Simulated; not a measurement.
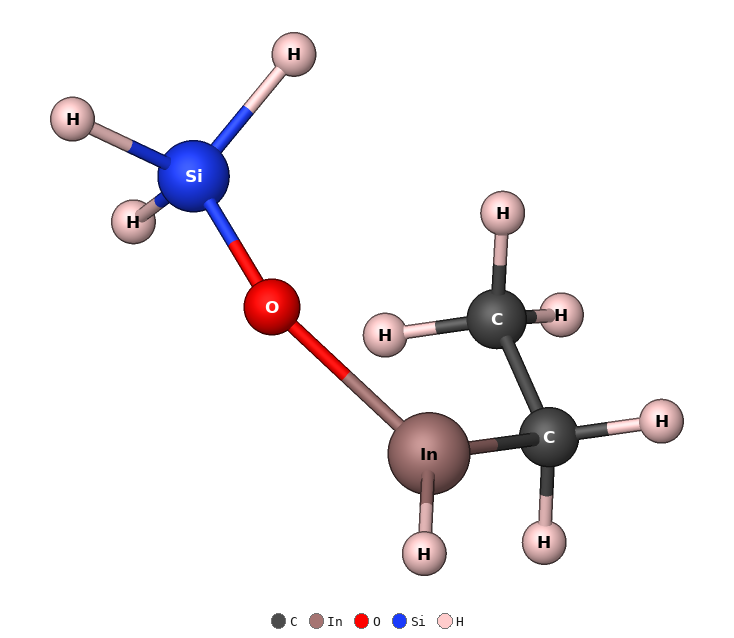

Sticks follow a distance rule. Harmonic vibrations computed with RKS PBE0-D4/def2-TZVP, core potentials on In at a stationary point of the same level.

Q: How many imaginary frequencies does it have?

A: A minimum: no imaginary frequency, and the lowest mode lies at 29 cm⁻¹.

Q: How many vibrational modes are there, and where do they lie?

A: 36 modes: 29, 63, 80, 95, 106, 217, 247, 380, 401, 488, 495, 639, 730, 730, 944, 956, 959, 971, 997, 1026, 1049, 1205, 1254, 1412, 1450, 1490, 1496, 1855, 2163, 2171, 2198, 3039, 3056, 3094, 3104, 3126 cm⁻¹.

Cost: the PBE0-D4/def2-TZVP vibrational analysis behind this took 1.9 min of wall time on one NVIDIA H100 GPU, with 2 threads of AMD EPYC 7R13. Shared host and GPU; development build.
